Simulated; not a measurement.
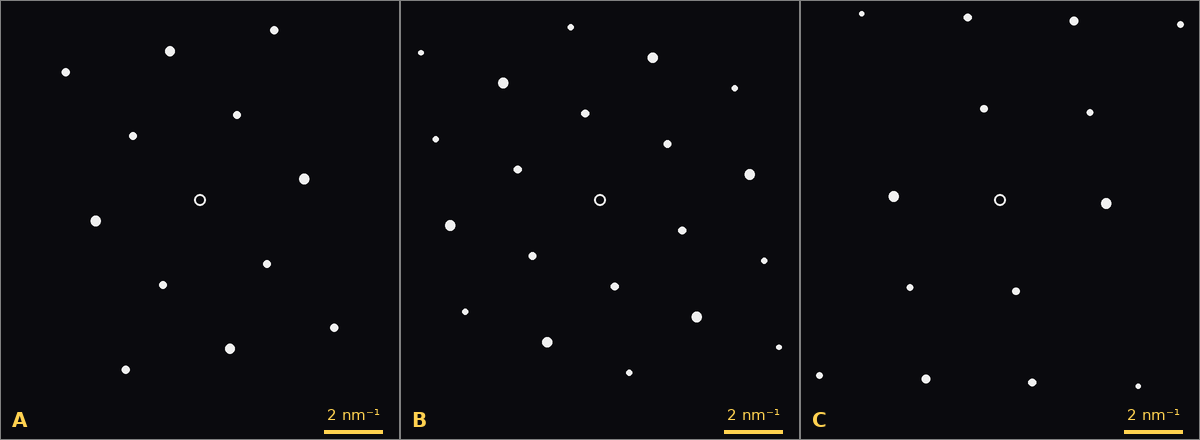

The patterns are kinematic simulations for 120 kV electrons (no multiple scattering; isotropic B = 0.5 Å²).

All three come from CmI, space group P6_3/mmc (No. 194), a = 3.76 Å, c = 9.50 Å (hexagonal axes). Structure: the geometry relaxed at fixed volume with DFT PBEsol, scalar-relativistic, plane waves, PAW; the starting structure was generated, so it need not be a known form of this composition.

```cif
data_structure
_symmetry_space_group_name_H-M 'P6_3/mmc'
_symmetry_Int_Tables_number 194
_cell_length_a 3.7643
_cell_length_b 3.7643
_cell_length_c 9.5034
_cell_angle_alpha 90.000
_cell_angle_beta 90.000
_cell_angle_gamma 120.000
_cell_volume 116.62
loop_
_atom_site_label
_atom_site_type_symbol
_atom_site_symmetry_multiplicity
_atom_site_Wyckoff_symbol
_atom_site_fract_x
_atom_site_fract_y
_atom_site_fract_z
_atom_site_occupancy
Cm1 Cm 2 a 0.00000 0.00000 0.00000 1
I1 I 2 c 0.33333 0.66667 0.25000 1
```

### Assign the zone axes [001], [211], [311] to A, B and C.

A is [211]: centred rectangular net of 0 1 -1 at d = 3.08 Å and -1 1 1 at d = 3.08 Å, at 70.0°. B is [001]: hexagonal net of 1 -1 0 at d = 3.26 Å and 1 0 0 at d = 3.26 Å, at 60.0°. C is [311]: oblique net of 0 1 -1 at d = 3.08 Å and -1 1 2 at d = 2.69 Å, at 78.1°.

Cost: a run of the PBEsol fixed-volume relaxation behind this (4 atoms in its input) needed 12 s of wall time on 4 threads of Intel Xeon 6975P-C (Granite Rapids), with a peak memory of 0.76 GiB. Command: `dft run input.yaml --threads 4 --pin off --max-ram 4096MiB --backend cpu --events-out ev --progress --plain --runs-dir out`. The host was shared, and the program was a development build.
